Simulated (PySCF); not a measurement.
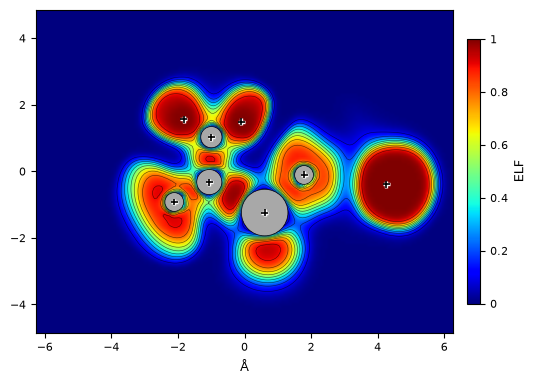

The ELF on a plane through atoms (crosses mark nuclei in the plane; grey discs cover the cores).

All numbers below come from PBE0/pcSseg-1, SCF density, gas phase, non-relativistic in PySCF.

Candidates:
A. C$_{3}$H$_{9}$NO$_{2}$Si$_{2}$
B. C$_{3}$H$_{11}$ClSi$_{3}$
C. C$_{4}$H$_{12}$OSi$_{2}$

Question: Which system is this?

Answer: Candidate A: C$_{3}$H$_{9}$NO$_{2}$Si$_{2}$ on the plane of atoms C2, N1 and H10, which holds N, C, O, Si and H. C–O (1.22 Å): the ELF peaks at about 0.85 between the atoms; a short, multiple covalent bond. C–N (1.35 Å): the ELF peaks at about 0.90 between the atoms: localised, covalent bonding.

Timing: 3 timed runs behind this (PBE0/pcSseg-1 NMR shielding; inputs of 17 to 19 atoms) took 70 to 82 s of wall time each, on one thread of Arm Neoverse N1. The hosts were shared with other jobs.
